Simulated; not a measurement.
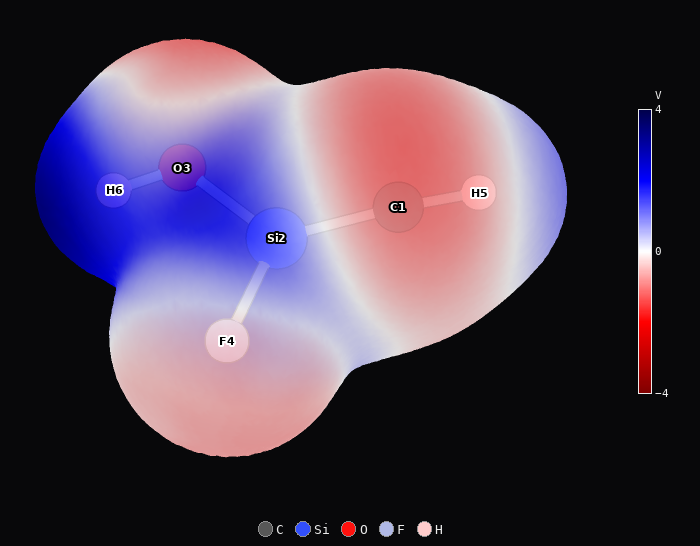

The picture shows: CH$_{2}$FOSi (SMILES [CH]=[Si](O)F) (doublet). The molecular electrostatic potential painted on the density surface at 0.002 e/bohr³, seen at a tilt; the colour scale runs from red (negative) to blue (positive).

The calculation used UKS BHLYP-D4/6-31G* in the program.

The calculation's input:

```
crystal:
  periodic: [false, false, false]
  atoms:
    - { symbol: C, position_ang: [-0.47483, 1.32482, -0.5534] }
    - { symbol: Si, position_ang: [-0.16646, -0.35303, -0.10286] }
    - { symbol: O, position_ang: [1.02491, -0.66876, 0.93545] }
    - { symbol: F, position_ang: [-0.63332, -1.87629, -0.3397] }
    - { symbol: H, position_ang: [-1.29895, 1.53387, -1.23551] }
    - { symbol: H, position_ang: [1.21197, -1.56528, 1.19437] }
magnetization:
  spin_polarized: true
  initial_magnetization: 1
basis:
  gaussian: { orbitals: "6-31G*" }
hamiltonian:
  xc: { name: BHLYP }
  dispersion: d4
relax:
  f_tol: 0.015
  max_steps: 40
output:
  orbitals: {}
```

Launched as:

```sh
dft run input.yaml --threads 1 --pin off --max-ram 2048MiB --backend cpu --events-out ev --progress --plain --runs-dir out
```

The fields are those of the run's last geometry, not of the input's.

### Which sites attract a positive test charge, and which a negative one?

A positive charge is drawn to the negative regions and a negative charge to the positive ones. The most negative region (about −1.2 V) lies over C1 and O3, the most positive (about +3.3 V) over H6.

The BHLYP-D4/6-31G* relaxation behind this (6 atoms in its input) took 80 s on one thread of Arm Neoverse V1, with a peak memory of 0.16 GiB. The host was shared, and the program was a development build.
